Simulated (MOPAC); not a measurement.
# Ts check calculation of C₃H₆Cl₃InO (part 4 of 4)

C₃H₆Cl₃InO (In(OCMe2)Cl3); PM6-D3, closed shell, dispersion D3 (MOPAC 23.2.5). The geometry was optimised with PM6-D3.

Geometry of the input (Å):
```
In -0.0001  0.0007  0.0019
O  2.2140  -0.0007  0.0068
C  3.0533  0.9134  -0.0020
C  4.4855  0.5161  0.0040
C  2.6972  2.3468  -0.0190
H  5.0157  0.8774  -0.8938
H  5.0234  0.9241  0.8766
H  4.6141  -0.5829  0.0316
H  2.0635  2.6323  0.8467
H  2.0780  2.6144  -0.9009
H  3.5586  3.0299  -0.0191
Cl -0.2886  -1.1460  -2.0220
Cl -0.5028  2.3046  -0.0471
Cl -0.2957  -1.0604  2.0710
```

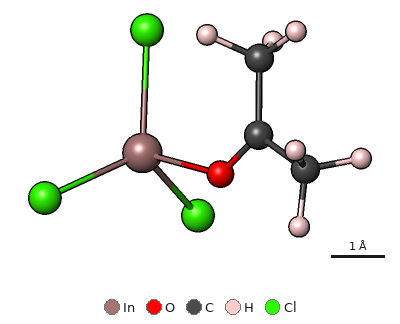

The input geometry (ball-and-stick view, seen at a tilt). Sticks mark near contacts.

What the program printed, continued:
```
           1    0.0003   -0.0058    0.0029   -0.0030    0.0000   -0.0004   -0.0001    0.0008
           2    0.0014   -0.0016   -0.0051   -0.0018    0.0000    0.0004    0.0001   -0.0005
           3   -0.0000    0.0000    0.0001    0.0000    0.0007   -0.0000    0.0002    0.0000
           4    0.0246    0.0122   -0.0572   -0.4041   -0.0000    0.0056    0.0007   -0.0014
           5   -0.0005    0.0173    0.0092   -0.3947   -0.0000    0.0008    0.0001   -0.0008
           6    0.0001   -0.0001   -0.0002    0.0037   -0.0011    0.0001   -0.0010   -0.0000
           7   -0.0759    0.1372    0.5781    0.5437    0.0000    0.0020    0.0011   -0.0135
           8    0.0725   -0.0684   -0.5504    0.5844    0.0000   -0.0164   -0.0025    0.0055
           9   -0.0013    0.0000    0.0072   -0.0056   -0.0107    0.0018   -0.0119   -0.0007
          10   -0.2337   -0.3825   -0.2748   -0.0595   -0.0000   -0.0664   -0.0073   -0.0263
          11    0.0408    0.1163    0.1641   -0.0326    0.0000   -0.2477   -0.0297   -0.1128
          12   -0.0013   -0.0029   -0.0030    0.0000    0.0132    0.0384   -0.2779   -0.0121
          13   -0.0061    0.0083   -0.1464   -0.0429    0.0017    0.1058    0.0258   -0.2548
          14    0.2522   -0.2265    0.3900   -0.0913   -0.0030    0.0260    0.0056   -0.0505
          15   -0.0021    0.0025   -0.0043    0.0008   -0.2763    0.0026   -0.0160   -0.0017
          16    0.2521    0.2463   -0.0653   -0.0425    0.0193    0.2102   -0.3351    0.0552
          17   -0.1617   -0.2020   -0.0073    0.0437    0.0120    0.1075   -0.2160    0.0252
          18    0.1131    0.1036   -0.0377   -0.0281   -0.0278   -0.3505    0.5027   -0.0955
          19    0.2529    0.2492   -0.0633   -0.0444   -0.0189    0.1324    0.3696    0.0942
          20   -0.1721   -0.2151   -0.0071    0.0455   -0.0131    0.0688    0.2589    0.0573
          21   -0.1060   -0.0943    0.0381    0.0269   -0.0260    0.2256    0.5380    0.1489
          22    0.4232    0.4048   -0.2072    0.0511   -0.0002   -0.1170   -0.0108   -0.0497
          23    0.0717    0.0835   -0.0071   -0.0054    0.0010    0.7179    0.0650    0.3111
          24   -0.0000    0.0016    0.0018    0.0009    0.0024   -0.0143   -0.0348   -0.0096
          25   -0.1315    0.0947   -0.0570    0.0259   -0.3989   -0.0874   -0.0416    0.2243
          26   -0.3461    0.3133    0.0426    0.0089    0.1942    0.0523    0.0228   -0.1298
          27    0.0419   -0.0593   -0.0322    0.0403    0.5114    0.1405    0.0621   -0.3536
          28   -0.1291    0.0927   -0.0564    0.0265    0.3915   -0.0896   -0.0027    0.2185
          29   -0.3444    0.3119    0.0427    0.0074   -0.1843    0.0516    0.0031   -0.1226
          30   -0.0373    0.0544    0.0299   -0.0403    0.5236   -0.1495   -0.0086    0.3602
          31    0.3031   -0.2589    0.0982    0.0748    0.0013   -0.2102   -0.0496    0.4717
          32   -0.3309    0.2792   -0.0873   -0.0818    0.0005   -0.1794   -0.0425    0.4063
          33    0.0039   -0.0040    0.0006    0.0015   -0.0344    0.0001    0.0006   -0.0002
          34   -0.0001    0.0008   -0.0009    0.0020    0.0001    0.0001    0.0000   -0.0001
          35   -0.0003    0.0007    0.0008    0.0009    0.0001   -0.0002   -0.0000    0.0002
          36   -0.0002    0.0009    0.0000    0.0022   -0.0003   -0.0000   -0.0001    0.0001
          37    0.0032   -0.0012    0.0029    0.0005    0.0000   -0.0001   -0.0000    0.0001
          38    0.0021   -0.0024    0.0031   -0.0044    0.0000   -0.0004   -0.0001    0.0006
          39    0.0000    0.0000   -0.0000    0.0001   -0.0006    0.0000   -0.0001   -0.0000
          40   -0.0001    0.0008   -0.0008    0.0020   -0.0001    0.0001   -0.0000   -0.0001
          41   -0.0003    0.0007    0.0008    0.0008   -0.0001   -0.0002   -0.0000    0.0002
          42    0.0002   -0.0009   -0.0000   -0.0023   -0.0003    0.0001   -0.0001   -0.0001

   Root No.      41        42

                21 A'     22 A'

                2766.8    2776.7

           1   -0.0002    0.0018
           2    0.0003   -0.0001
           3   -0.0000    0.0000
           4   -0.0003   -0.0168
           5    0.0038   -0.0151
           6   -0.0000    0.0002
           7    0.0333    0.0352
           8   -0.0398    0.0320
           9    0.0005   -0.0003
          10    0.0961    0.1129
          11   -0.0234   -0.0241
          12    0.0004    0.0005
          13   -0.0011   -0.0036
          14   -0.1162    0.1108
          15    0.0011   -0.0012
          16   -0.1837   -0.2078
          17   -0.1247   -0.1389
          18    0.3144    0.3514
          19   -0.1868   -0.2118
          20   -0.1415   -0.1579
          21   -0.3067   -0.3432
          22   -0.0478   -0.0466
          23    0.3775    0.3959
          24   -0.0096   -0.0100
          25   -0.2122    0.1924
          26    0.0929   -0.0832
          27    0.2911   -0.2640
          28   -0.2072    0.1880
          29    0.0867   -0.0777
          30   -0.2962    0.2687
          31    0.3964   -0.3586
          32    0.3135   -0.2885
          33   -0.0000    0.0000
          34    0.0000   -0.0003
          35   -0.0001   -0.0001
          36   -0.0001   -0.0002
          37    0.0003   -0.0006
          38   -0.0004    0.0005
          39    0.0000   -0.0000
          40    0.0000   -0.0003
          41   -0.0001   -0.0001
          42    0.0001    0.0002

 *                    *
 * JOB ENDED NORMALLY *
 *                    *

 TOTAL JOB TIME:             1.26 SECONDS

 == MOPAC DONE ==
```

Summary:

- outcome: converged
- heat of formation: −166.03 kcal/mol
- basis functions: 53
- wall time: 1.6 s
- peak memory: 0.071 GiB

Notes:

MOPAC's energies along a path are heats of formation.

Hardware used: one thread of Arm Neoverse N1. The host was shared with other jobs.
